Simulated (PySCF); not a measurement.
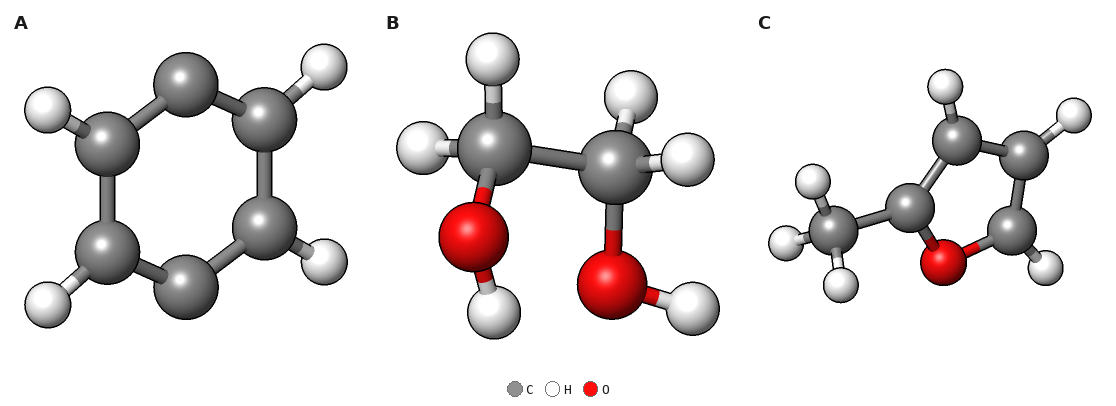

The picture comes from a calculation with PySCF.

```xyz
10
charge 0, multiplicity 1
O     0.2569   -1.3933    0.3378
C     0.6785   -0.0503    0.2653
C    -0.3404    0.6669   -0.5915
O    -1.6210    0.5458   -0.0470
H     0.7316   -1.8350    1.0471
H     0.6959    0.4184    1.2681
H     1.6892    0.0456   -0.1779
H    -0.0897    1.7378   -0.6545
H    -0.2885    0.2549   -1.6211
H    -1.7125   -0.3908    0.1737
```

Which picture belongs to the input above?

B. The file holds C2H6O2, `OCCO`.

Timing: 3 timed runs behind this (inputs of 10 to 12 atoms) took 13 to 40 s of wall time each, on one thread (processor not recorded).
